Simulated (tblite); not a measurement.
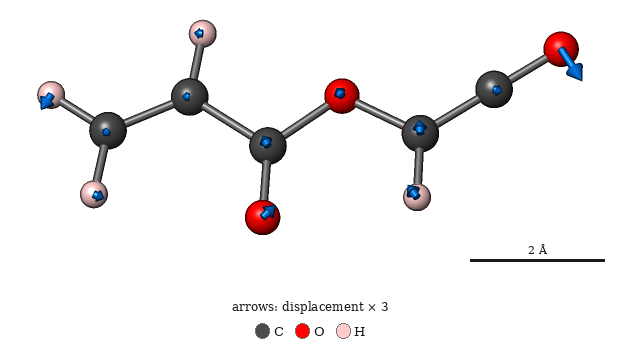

A relaxation of C$_{5}$H$_{4}$O$_{3}$. The starting structure is drawn; blue arrows show the displacements, magnified 3 times. The two geometries are superimposed by the best rigid fit.

The picture is a ball-and-stick view, seen at a tilt.

Level of theory: GFN2-xTB geometry optimisation, gas phase in tblite 0.8.0. 

**Which element moves most?**

Oxygen: up to 0.22 Å, against 0.10 Å for hydrogen.

**What did the optimiser do to the structure, and how much energy did it gain?**

The largest move after the best rigid fit is that of an O atom, 0.22 Å. Largest moves by element: O 0.22 Å, H 0.10 Å, C 0.08 Å. Some distances before and after: C–C 1.499 → 1.474 Å, C–O 1.181 → 1.162 Å, C–H 1.087 → 1.076 Å, C–O 1.357 → 1.346 Å. Among the angles between lasting bonds that change: O–C–C 117.6° → 123.8°, O–C–O 128.3° → 123.4°, C–C–O 179.5° → 175.6°. The energy falls by 10.6 kJ/mol in 40 geometry steps. Cost: 0.27 s on 1 thread of Arm Neoverse N1, with other jobs on the host.
